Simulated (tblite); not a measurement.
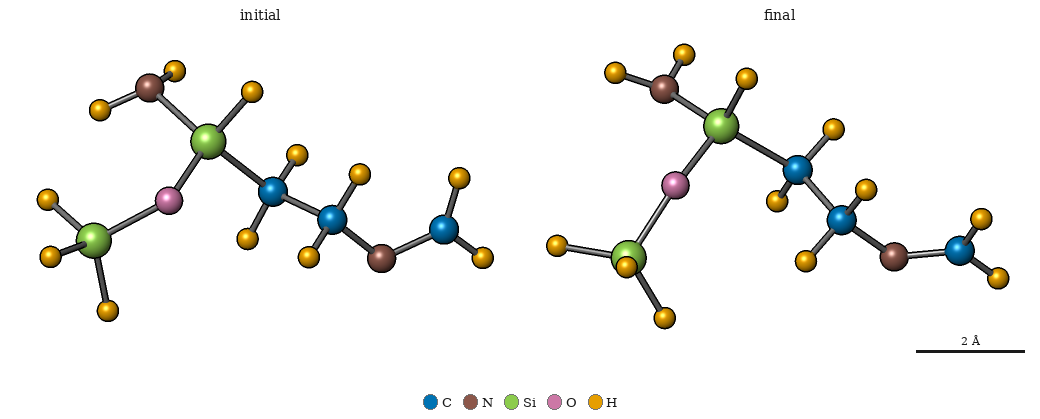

The structure of C3H12N2OSi2 before (left) and after (right) a relaxation, at one scale.

The picture is a ball-and-stick view, seen at a tilt.

Method: tblite, GFN2-xTB geometry optimisation, gas phase. 

Describe what moved and what it gained.

Answer. An H atom moves most after the best rigid fit: 1.17 Å. By element the largest moves are H 1.17 Å, O 0.60 Å, N 0.49 Å, C 0.49 Å, Si 0.49 Å. Among the contacts that change: Si–Si 2.863 → 3.168 Å, N–Si 1.772 → 1.722 Å, O–Si 1.668 → 1.622 Å, C–N 1.293 → 1.249 Å. Among the angles between lasting bonds that change: Si–O–Si 118.6° → 155.8°, N–Si–H 106.8° → 117.2°, N–Si–O 116.0° → 107.4°. Among other motions, groups turn about O–Si by about 45°, O–Si by about 30°. The energy falls by 77.1 kJ/mol in 148 geometry steps.

The GFN2-xTB geometry optimisation behind this (20 atoms in its input) needed 1.4 s of wall time on one thread of Arm Neoverse V1, with a peak memory of 0.18 GiB. The host was shared, so the time is rough.
